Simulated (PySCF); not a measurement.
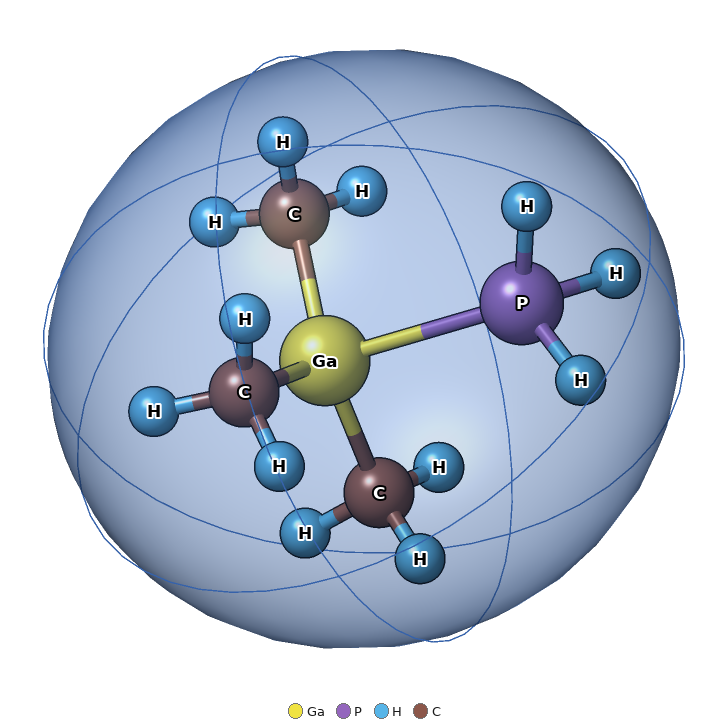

The ellipsoid shows the static dipole polarisability: its half-axes are proportional to the principal values. The geometry was computed by an optimisation with PBE0-D3(BJ)/def2-SVP. No frequency run is at hand to confirm it as a minimum. Computed with ωB97X-D/def2-SVPD (PySCF 2.14.0).

**Give the principal values, the mean and the anisotropy.**

Principal values 95.6, 95.7, 103.0 bohr³; mean 98.1 bohr³ (14.54 Å³); anisotropy 7.3 bohr³, so the longest axis is 1.08 times the shortest.

Timing: the TDDFT wB97X-D/def2-SVPD run behind this (17 atoms in its input) took 51 s on one thread of Intel Xeon Platinum 8488C, with a peak memory of 1 GiB. The host was shared with other jobs.
